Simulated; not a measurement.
**Redistribution: C2H2F2 + C3H7I → C2H2FI + C3H7F**

Species: C2H2F2 (vinylidene fluoride) `C=C(F)F`, singlet; C3H7I (2-iodopropane) `CC(C)I`, singlet; C2H2FI `C=C(F)I`, singlet; C3H7F `CC(C)F`, singlet. The partners trade F for I; both sit on C, so the bond types are kept.

Shapes, held fixed at every level: PBE0-D4/def2-TZVP. Programs: an electronic-structure code. The zero-point and thermal change to 298 K, harmonic and unscaled (PBE0-D4/def2-TZVP), is -1.0 kJ/mol.

| level | kind | ΔH(298 K) (kJ/mol) | less CCSD(T)/def2-TZVPP |
| --- | --- | --- | --- |
| HF/def2-SVP | Hartree–Fock | +33.7 | +8.5 |
| HF/def2-TZVPP | Hartree–Fock | +25.2 | 0.0 |
| B3LYP-D4/def2-TZVPP | global hybrid | +20.8 | -4.4 |
| wB97X-V/def2-TZVPP | range-separated hybrid | +21.5 | -3.7 |
| CCSD(T)/def2-SVP | coupled cluster or CI | +34.0 | +8.8 |
| CCSD/def2-SVP | coupled cluster or CI | +33.5 | +8.3 |
| CCSD(T)/def2-TZVPP | coupled cluster or CI | +25.2 | 0.0 |

The highest level, CCSD(T)/def2-TZVPP, gives ΔH(298 K) = +25.2 kJ/mol; the levels span +20.8 to +34.0. The column of differences is taken from that level and isn't an error. No measured value is set beside it here. For atoms past krypton def2 sets carry core potentials with scalar relativity. Correlated rows may include outer-core shells of I, which these sets cover unevenly.

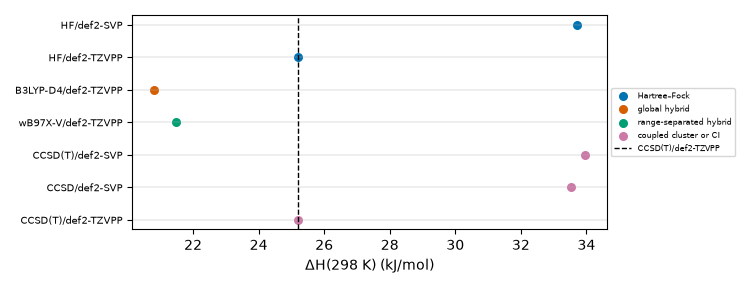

The values of the table, level by level.

Cost: 20 timed runs behind this (inputs of 6 to 11 atoms) took 2.4 s to 2.6 min of wall time each (median 6 s), on 2 to 4 threads of Arm Neoverse V2 (where recorded). Among them: CCSD(T)/def2-SVP single point (4 runs), 2.4 to 5.5 s each; PBE0-D4/def2-TZVP vibrational analysis (4 runs), 62 s to 2 min each. The times give a sense of scale, and aren't a controlled comparison. Some hosts were shared, and the program was a development build.
